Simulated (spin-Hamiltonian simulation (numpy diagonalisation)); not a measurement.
# Zeeman diagram of an aluminium centre

Levels of a spin Hamiltonian for a spin-1/2 centre with an aluminium nucleus with the field along x. Spin S = 1/2; g = 2.0212, 2.0143 and 2.0298 along x, y and z; A⊥(²⁷Al) = 523 MHz and A∥(²⁷Al) = 579 MHz.

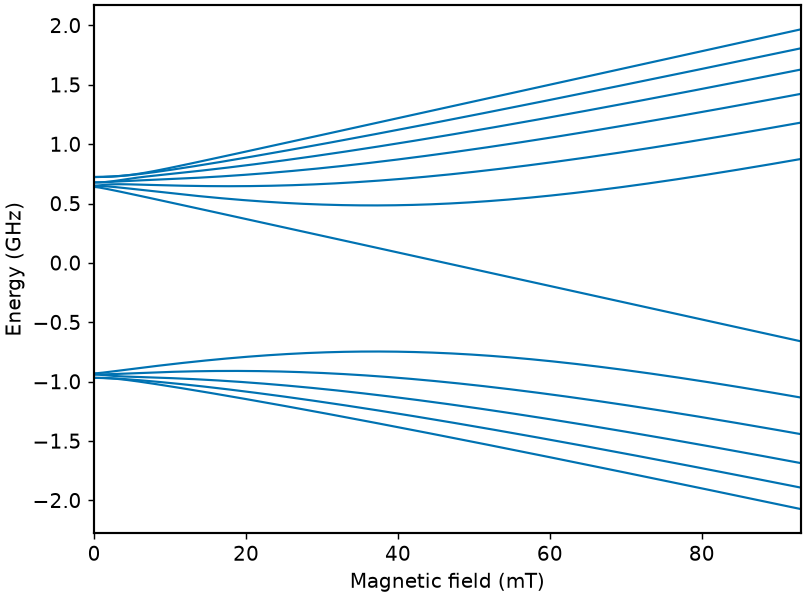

The diagram has 12 levels: 2S + 1 = 2 for the electron spin times 2I + 1 = 6 for the ²⁷Al nucleus. At zero field they fall into seven groups between 0 and 1690 MHz above the lowest. The splitting comes from the hyperfine coupling alone. Towards strong fields the slopes approach ±g μ_B/2h = ±14.1 GHz/T.

Values given without a source come from calculations.
